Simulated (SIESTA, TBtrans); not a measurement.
# Green-function transport: 7 layers of LiF(001) between Fe(100) leads (relaxed at zero bias, lead layers held), part 4 of 5

A study of how the conductance of 7 layers of LiF(001) between Fe(100) leads (relaxed at zero bias, lead layers held) changes with the level of theory. The current runs along the third cell vector; the first and last atoms are layers of the leads.

SIESTA 5.4.2 and TBtrans 5.4.2; PBE, numerical atomic orbitals (DZP), PseudoDojo norm-conserving files converted to PSML; other levels are named step by step (the session's first sound run).

So far. Step 3 (One principal layer of the lead): SIESTA lists orbital radii in bohr. The longest on the lead's atoms, 6.58 bohr, is 3.48 Å, so two such orbitals overlap up to 6.96 Å; the nearest atoms of layers two apart are 10.11 Å apart. The projectors of the pseudopotentials let the Hamiltonian reach a little farther than the overlap. Step 4 (Self-consistent junction, 0 V, case PBE, DZP, periodic): This run is periodic; the leads' self-energies come in only at the next step.

## Step 5: Transmission at zero bias, case PBE, DZP, periodic

This step: PBE, numerical atomic orbitals (DZP), PseudoDojo norm-conserving files converted to PSML; Hamiltonian of the periodic cell between leads' self-energies (TBtrans 5.4.2).

T(E) comes from the Green function of the saved Hamiltonian with both leads attached, energy by energy.

The input, TBT.fdf:

```
TS.Voltage 0 eV
TBT.HS DEV.TSHS
%block TBT.k
  18 0 0 0.0
  0 18 0 0.0
  0 0 1 0.0
%endblock TBT.k
%block TBT.Contour.line
  from -1.02 eV to 1.02 eV
  delta 0.04 eV
  method mid-rule
%endblock TBT.Contour.line
TBT.T.Bulk true
TBT.DOS.Gf true
TBT.T.Eig 0
TBT.Elecs.Eta 0.0001 eV
%include DEV.fdf
```

Command:

```console
$ OMP_NUM_THREADS=1 mpirun -n 4 tbtrans TBT.fdf > periodic.tbt0.out
```

The log of the run:

```text
[set-up: chosen lines alone; mixer, timer, moment and ruler lines and repeats of a warning are left out throughout]
                           *  WELCOME TO TBtrans  *
reinit: Reading from file TBT.fdf
reinit: System Label: DEV
tbt: Number of transport k-points = 164
tbt: Electronic temperature (reference)             =  300.0000 K
tbt: No applied bias
tbt:           >> Electrodes <<
tbt: >> Left
tbt:   Chemical shift                               =    0.000000 eV
tbt:   Electronic temperature                       =  300.000000 K
tbt:   Electrode self-energy imaginary Eta          =  0.1000E-03 eV
tbt: >> Right
tbt:   Chemical shift                               =    0.000000 eV
tbt:   Electronic temperature                       =  300.000000 K
tbt:   Electrode self-energy imaginary Eta          =  0.1000E-03 eV
ts:              >> TBtrans contour <<
 Left principal cell is perfect!
 Right principal cell is perfect!
Region (19): [A]-device
  [ 7 -- 25 ]
  [ 1 -- 6 ]
  [ 26 -- 31 ]
  [ 22 -- 25 ]
Region (4): [TRI] device region
tbt: [memory] sum of electrode and sparse: 11.923 MB
tbt: Estimated file size of DEV.TBT_UP.nc: 14.656 MB
[...]
Currents (ensure entire Fermi function window):
Left -> Right, V [V] / I [A]:  0.00000     V /  0.00000     A
Left -> Right, V [V] / P [W]:  0.00000     V /  0.00000     W
[...]
tbt: Estimated file size of DEV.TBT_DN.nc: 14.656 MB
[...]
Currents (ensure entire Fermi function window):
Left -> Right, V [V] / I [A]:  0.00000     V /  0.00000     A
Left -> Right, V [V] / P [W]:  0.00000     V /  0.00000     W
```

Elapsed: 8.8 min, on 4 MPI ranks of Arm Neoverse V2, shared host; peak memory 0.32 GiB.

This step gave:

* transmission of spin up: 6.92e-8
* transmission of spin down: 2.77e-6
* open channels, spin up: 1.942
* open channels, spin down: 0.8695
* conductance: 1.93e-6 G₀
* conductance per area: 1.86e9 S/m²

Each spin. The transmission by energy, zero at the Fermi level:

```tsv
energy (eV)	up	down
-1.000	5.8e-8	5.5e-6
-0.840	7.6e-8	4.4e-6
-0.760	1.2e-7	3.8e-6
-0.680	1.0e-7	3.9e-6
-0.560	1.2e-7	2.7e-6
-0.520	1.2e-7	2.3e-6
-0.400	1.0e-7	1.6e-6
-0.240	6.8e-8	3.8e-7
-0.080	7.4e-8	1.5e-7
0.000	6.9e-8	2.8e-6
0.080	7.2e-8	2.1e-5
0.240	8.3e-8	1.5e-7
0.400	9.7e-8	1.9e-7
0.520	1.1e-7	2.2e-7
0.680	1.2e-7	3.7e-7
0.840	1.7e-7	1.2e-6
0.880	1.7e-7	1.1e-6
1.000	1.6e-7	2.1e-6
```

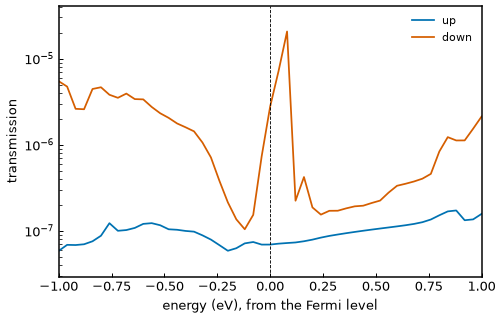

Transmission against energy.

At the mean Fermi level; k in fractions of b1, b2. Transmission by k, spin up, the first 40 of 164 rows:

```tsv
k1	k2	weight	t
-0.4444	0	0.006173	1.36e-8
-0.3889	0	0.006173	2.62e-9
-0.3333	0	0.006173	2.66e-8
-0.2778	0	0.006173	7.39e-8
-0.2222	0	0.006173	1.72e-7
-0.1667	0	0.006173	3.49e-8
-0.1111	0	0.006173	3.70e-7
-0.05556	0	0.006173	1.04e-6
0	0	0.003086	1.05e-6
0.5	0	0.003086	1.72e-10
-0.4444	0.05556	0.006173	7.56e-9
-0.3889	0.05556	0.006173	3.82e-9
-0.3333	0.05556	0.006173	2.29e-8
-0.2778	0.05556	0.006173	7.03e-8
-0.2222	0.05556	0.006173	2.27e-7
-0.1667	0.05556	0.006173	2.43e-7
-0.1111	0.05556	0.006173	1.80e-7
-0.05556	0.05556	0.006173	8.34e-7
0	0.05556	0.006173	1.04e-6
0.05556	0.05556	0.006173	8.34e-7
0.1111	0.05556	0.006173	1.80e-7
0.1667	0.05556	0.006173	2.43e-7
0.2222	0.05556	0.006173	2.27e-7
0.2778	0.05556	0.006173	7.03e-8
0.3333	0.05556	0.006173	2.29e-8
0.3889	0.05556	0.006173	3.82e-9
0.4444	0.05556	0.006173	7.56e-9
0.5	0.05556	0.006173	5.35e-15
-0.4444	0.1111	0.006173	6.70e-12
-0.3889	0.1111	0.006173	1.14e-9
-0.3333	0.1111	0.006173	6.90e-9
-0.2778	0.1111	0.006173	2.38e-8
-0.2222	0.1111	0.006173	1.00e-7
-0.1667	0.1111	0.006173	2.69e-7
-0.1111	0.1111	0.006173	8.13e-8
-0.05556	0.1111	0.006173	1.80e-7
0	0.1111	0.006173	3.70e-7
0.05556	0.1111	0.006173	1.80e-7
0.1111	0.1111	0.006173	8.13e-8
0.1667	0.1111	0.006173	2.69e-7
```

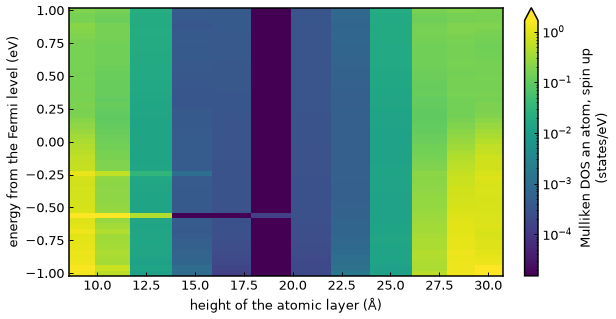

Mulliken DOS an atom, spin up over height of the atomic layer and energy from the Fermi level.

At the mean Fermi level; k in fractions of b1, b2. Transmission by k, spin down, the first 40 of 164 rows:

```tsv
k1	k2	weight	t
-0.4444	0	0.006173	1.47e-7
-0.3889	0	0.006173	1.05e-13
-0.3333	0	0.006173	1.66e-13
-0.2778	0	0.006173	2.84e-12
-0.2222	0	0.006173	5.89e-9
-0.1667	0	0.006173	3.40e-12
-0.1111	0	0.006173	2.24e-12
-0.05556	0	0.006173	3.62e-12
0	0	0.003086	4.45e-12
0.5	0	0.003086	1.13e-7
-0.4444	0.05556	0.006173	4.38e-7
-0.3889	0.05556	0.006173	4.44e-8
-0.3333	0.05556	0.006173	9.27e-7
-0.2778	0.05556	0.006173	1.02e-4
-0.2222	0.05556	0.006173	3.65e-7
-0.1667	0.05556	0.006173	9.95e-7
-0.1111	0.05556	0.006173	3.60e-6
-0.05556	0.05556	0.006173	7.73e-7
0	0.05556	0.006173	3.62e-12
0.05556	0.05556	0.006173	7.73e-7
0.1111	0.05556	0.006173	3.60e-6
0.1667	0.05556	0.006173	9.95e-7
0.2222	0.05556	0.006173	3.65e-7
0.2778	0.05556	0.006173	1.02e-4
0.3333	0.05556	0.006173	9.27e-7
0.3889	0.05556	0.006173	4.44e-8
0.4444	0.05556	0.006173	4.38e-7
0.5	0.05556	0.006173	2.25e-7
-0.4444	0.1111	0.006173	3.32e-14
-0.3889	0.1111	0.006173	5.25e-10
-0.3333	0.1111	0.006173	9.26e-8
-0.2778	0.1111	0.006173	4.19e-9
-0.2222	0.1111	0.006173	2.22e-10
-0.1667	0.1111	0.006173	3.33e-9
-0.1111	0.1111	0.006173	5.35e-6
-0.05556	0.1111	0.006173	3.60e-6
0	0.1111	0.006173	2.24e-12
0.05556	0.1111	0.006173	3.60e-6
0.1111	0.1111	0.006173	5.35e-6
0.1667	0.1111	0.006173	3.33e-9
```

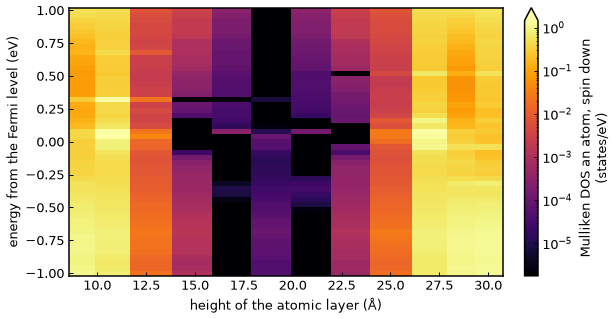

Mulliken DOS an atom, spin down over height of the atomic layer and energy from the Fermi level.

Each spin. Open channels of the lead against energy, zero at the Fermi level:

```tsv
energy (eV)	up	down
-1.000	2.67	2.23
-0.920	2.83	2.31
-0.800	2.56	2.68
-0.720	2.35	2.63
-0.600	2.30	2.44
-0.520	2.32	2.23
-0.400	2.23	1.88
-0.320	2.18	1.57
-0.200	2.20	1.12
-0.120	2.10	0.980
0.000	1.94	0.870
0.120	1.56	0.808
0.200	1.28	0.758
0.320	1.07	0.796
0.400	0.978	0.845
0.480	1.02	0.833
0.600	1.10	1.01
0.720	1.10	1.16
0.800	1.10	1.23
0.880	1.11	1.57
1.000	1.13	1.90
```

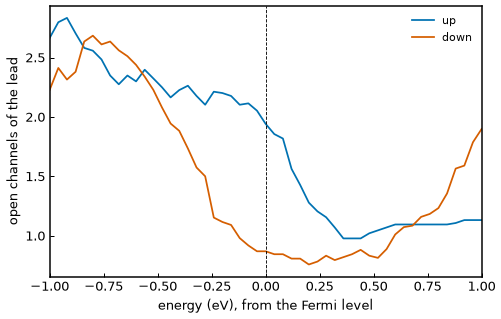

Open channels of the lead against energy.

The density of states has structure finer than the step of the table below, so its rows give means over 0.2 eV, whole bins alone (the curve runs from -1 to 1 eV). Peaks (eV: height): up -0.56: 25.5; down -0.72: 4.78, -0.04: 3.16, 0.04: 4.05, 0.32: 2.71, 0.52: 1.61.

Each spin; device region. Table of density of states by energy, zero at the Fermi level; means over each step; values in states/eV:

```tsv
energy (eV)	up	down
-0.8	3.99	4.65
-0.6	7.84	4.07
-0.4	2.84	2.98
-0.2	2.53	1.99
0.0	1.46	3.04
0.2	0.810	1.66
0.4	0.744	1.29
0.6	0.775	1.19
0.8	0.849	1.47
```

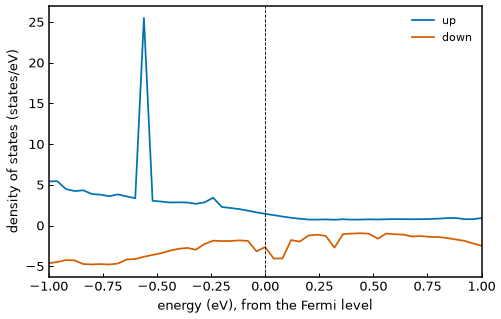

Density of states against energy. Down spins are drawn negative.

The conductance is 1.9e-6 G0. That is a thermal mean; T at the Fermi level itself gives 1.4e-6 G0. By hand: With G0 = 2e²/h = 77.48 µS, G = 1.9e-6 × 77.48 µS = 1.5e-4 µS, a resistance of 6.70 GΩ a cell. Per area that is a resistance of 537 Ω µm². The largest transmission for spin up lies at normal incidence, 1.1e-6. The largest transmission for spin down lies at k = (-0.28, 0.06), 1.0e-4.

## Step 6: The junction at zero bias, case basis SZP

This step: PBE, numerical atomic orbitals (SZP), PseudoDojo norm-conserving files converted to PSML; periodic run of the junction (SIESTA 5.4.2).

Changed here: basis SZP. A smaller basis is cheaper as a rule and a larger one more complete; the conductance shows what that is worth. The electrode was run again at this level first.

The input, DEV.fdf:

```
SystemLabel DEV
NumberOfAtoms 31
NumberOfSpecies 3
%block ChemicalSpeciesLabel
  1 26 Fe
  2 9 F
  3 3 Li
%endblock ChemicalSpeciesLabel
LatticeConstant 1.0 Ang
%block LatticeVectors
  2.830000 0.000000 0.000000
  0.000000 2.830000 0.000000
  0.000000 0.000000 39.220000
%endblock LatticeVectors
AtomicCoordinatesFormat Ang
%block AtomicCoordinatesAndAtomicSpecies
  0.000000 0.000000 0.707500 1
  1.415000 1.415000 2.122500 1
  0.000000 0.000000 3.537500 1
  1.415000 1.415000 4.952500 1
  0.000000 0.000000 6.367500 1
  1.415000 1.415000 7.782500 1
  0.000000 0.000000 9.213155 1
  1.415000 1.415000 10.567434 1
  1.415000 1.415000 12.847966 2
  0.000000 0.000000 12.794562 3
  0.000000 0.000000 14.843634 2
  1.415000 1.415000 14.847068 3
  1.415000 1.415000 16.871993 2
  0.000000 0.000000 16.872695 3
  0.000000 0.000000 18.902492 2
  1.415000 1.415000 18.902520 3
  1.415000 1.415000 20.932994 2
  0.000000 0.000000 20.932285 3
  0.000000 0.000000 22.961378 2
  1.415000 1.415000 22.957922 3
  1.415000 1.415000 24.956984 2
  0.000000 0.000000 25.010460 3
  1.415000 1.415000 27.238204 1
  0.000000 0.000000 28.591517 1
  1.415000 1.415000 30.033718 1
  0.000000 0.000000 31.437500 1
  1.415000 1.415000 32.852500 1
  0.000000 0.000000 34.267500 1
  1.415000 1.415000 35.682500 1
  0.000000 0.000000 37.097500 1
  1.415000 1.415000 38.512500 1
%endblock AtomicCoordinatesAndAtomicSpecies
%block DM.InitSpin
  1 2.50
  2 2.50
  3 2.50
  4 2.50
  5 2.50
  6 2.50
  7 2.50
  8 2.50
  23 2.50
  24 2.50
  25 2.50
  26 2.50
  27 2.50
  28 2.50
  29 2.50
  30 2.50
  31 2.50
%endblock DM.InitSpin
XC.Functional GGA
XC.Authors PBE
PAO.BasisSize SZP
PAO.EnergyShift 0.01 Ry
PAO.SplitNorm 0.15
Mesh.Cutoff 300 Ry
ElectronicTemperature 300 K
Spin polarized
MaxSCFIterations 200
SCF.MustConverge true
SCF.DM.Tolerance 0.0001
SCF.H.Tolerance 0.001 eV
SCF.Mixer.Method Pulay
SCF.Mixer.Weight 0.05
SCF.Mixer.History 10
WriteMullikenPop 1
PAO.Polarization.NonPerturbative true
%block kgrid.MonkhorstPack
  10 0 0 0.0
  0 10 0 0.0
  0 0 2 0.0
%endblock kgrid.MonkhorstPack
%block TS.Elecs
  Left
  Right
%endblock TS.Elecs
%block TS.Elec.Left
  HS ELEC.TSHS
  DM-init bulk
  chemical-potential Left
  semi-inf-direction -A3
  electrode-position 1
  bulk true
  Eta 0.0001 eV
  Out-of-core false
  tbt.Out-of-core false
%endblock TS.Elec.Left
%block TS.Elec.Right
  HS ELEC.TSHS
  DM-init bulk
  chemical-potential Right
  semi-inf-direction +A3
  electrode-position end -1
  bulk true
  Eta 0.0001 eV
  Out-of-core false
  tbt.Out-of-core false
%endblock TS.Elec.Right
%block TS.ChemPots
  Left
  Right
%endblock TS.ChemPots
%block TS.ChemPot.Left
  mu V/2
  contour.eq
    begin
      C-Left
      T-Left
    end
%endblock TS.ChemPot.Left
%block TS.Contour.C-Left
  part circle
  from -110.0 eV + V/2 to -10 kT + V/2
  points 40
  method g-legendre
%endblock TS.Contour.C-Left
%block TS.Contour.T-Left
  part tail
  from prev to inf
  points 10
  method g-fermi
%endblock TS.Contour.T-Left
%block TS.ChemPot.Right
  mu -V/2
  contour.eq
    begin
      C-Right
      T-Right
    end
%endblock TS.ChemPot.Right
%block TS.Contour.C-Right
  part circle
  from -110.0 eV - V/2 to -10 kT - V/2
  points 40
  method g-legendre
%endblock TS.Contour.C-Right
%block TS.Contour.T-Right
  part tail
  from prev to inf
  points 10
  method g-fermi
%endblock TS.Contour.T-Right
TS.Elecs.Neglect.Principal true
TS.Contours.Eq.Pole 2.5 eV
%block TS.Contours.nEq
  neq
%endblock TS.Contours.nEq
%block TS.Contour.nEq.neq
  part line
  from -|V|/2 - 5 kT to |V|/2 + 5 kT
  delta 0.02 eV
  method mid-rule
%endblock TS.Contour.nEq.neq
Diag.ParallelOverK true
SaveElectrostaticPotential true
DM.UseSaveDM true
SolutionMethod diagon
TS.HS.Save true
```

Command:

```console
$ OMP_NUM_THREADS=1 mpirun -n 4 siesta DEV.fdf > szp.scf0.out
```

The log of the run:

```text
[...]
initatomlists: Number of atoms, orbitals, and projectors:     31   319   453
siesta: k-grid: Number of k-points = 116
Attempting to read DM from file... Failed...
InitMesh: MESH = 30 x 30 x 432 = 388800
[...]
iscf     Eharris(eV)        E_KS(eV)     FreeEng(eV)     dDmax    Ef(eV) dHmax(eV)
[...]
scf:   49   -64041.400069   -64041.400073   -64041.439810  0.000048 -5.038669  0.001584
   scf:   50   -64041.400074   -64041.400073   -64041.439810  0.000019 -5.038666  0.001305
   scf:   51   -64041.400074   -64041.400074   -64041.439810  0.000009 -5.038656  0.001122
   scf:   52   -64041.400075   -64041.400074   -64041.439810  0.000015 -5.038650  0.000851
[...]
SCF Convergence by DM+H criterion
max |DM_out - DM_in|         :     0.0000150721
max |H_out - H_in|      (eV) :     0.0008511712
SCF cycle converged after 52 iterations
siesta:         Total =  -64041.400074
siesta:         Fermi =      -5.038650
Job completed
```

It took 6.9 min on 4 MPI ranks; peak memory 1.1 GiB.

Numbers from this step:

- free energy: -64041.4398 eV
- Fermi energy: -5.039 eV
- orbitals: 319

Mulliken moment by element, in μB:

```tsv
element	atoms	mean	spread (r.m.s.)	least	largest
Fe	17	2.31	0.32	2.13	3.17
F	7	0.01	0.01	0.00	0.03
Li	7	-0.01	0.02	-0.04	0.01
```

The atoms farthest from the mean of their element:

```tsv
atom	x, y, z (Å)	Mulliken moment (μB)
Fe8	1.42, 1.42, 10.57	3.17
Fe23	1.42, 1.42, 27.24	3.17
Fe30	0.00, 0.00, 37.10	2.13
Fe1	0.00, 0.00, 0.71	2.13
Fe31	1.42, 1.42, 38.51	2.13
Fe26	0.00, 0.00, 31.44	2.14
Fe3	0.00, 0.00, 3.54	2.15
Fe28	0.00, 0.00, 34.27	2.15
```

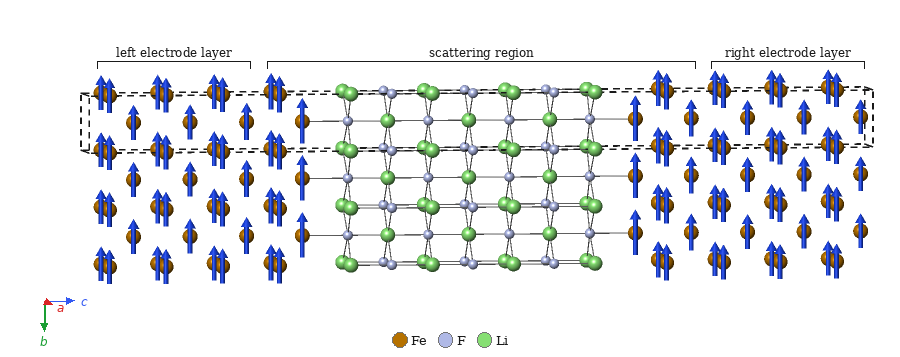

Mulliken moment as arrows, the longest 3.17 μB. Up and down stand for the sign. Arrows give size and sign along the axis of quantisation, drawn up and down the page. 1×3×1 cells are drawn. Some periodic images of atoms are drawn too.

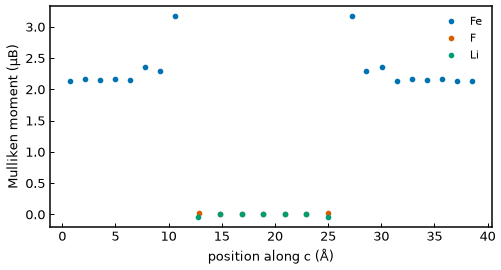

Mulliken moment along the cell.

The largest force on an atom between the electrode layers is 0.43 eV/Å.

(Continued in part 5 of 5.)

[Logs are printed without paths, hosts, clocks, repeated set-up lines and the standing remarks that a program may print on its own settings, such as how far it seeks lower states.]

[Hosts, paths, dates, database ids (printed as entryN), source tags and the programs' standing remarks are cut or masked in the printed files.]

[The hand estimate by Mott's formula is printed only where it lies within 25 % of the full integral.]
